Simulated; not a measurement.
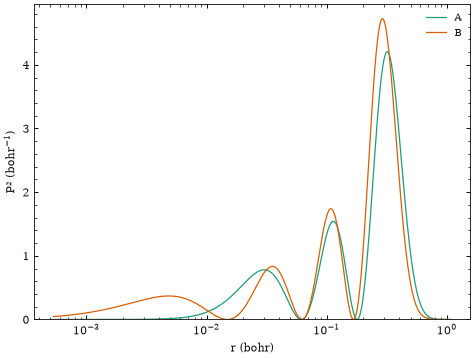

The plutonium ion Pu³⁸⁺; electrons: [Kr] 4d10 4f10 (open shells shared over both j by 2j + 1). Computed with the in-house radial solver: Dirac Kohn-Sham, LDA (Slater exchange, Perdew-Wang correlation), spin-unpolarised, spherical densities, finite nucleus.

The plot shows the radial probability densities P² (large components) of 4p3/2 and 4s.

Q: Which curve belongs to which orbital?

Answer: A is 4p3/2; B is 4s. 4s: outer maximum at 0.291 bohr, ⟨r⟩ = 0.302 bohr, 3 nodes, eigenvalue −2776 eV; 4p3/2: outer maximum at 0.320 bohr, ⟨r⟩ = 0.332 bohr, 2 nodes, eigenvalue −2334 eV.

Timing: the run behind this took 0.1 s (wall time) on one thread (processor not recorded).
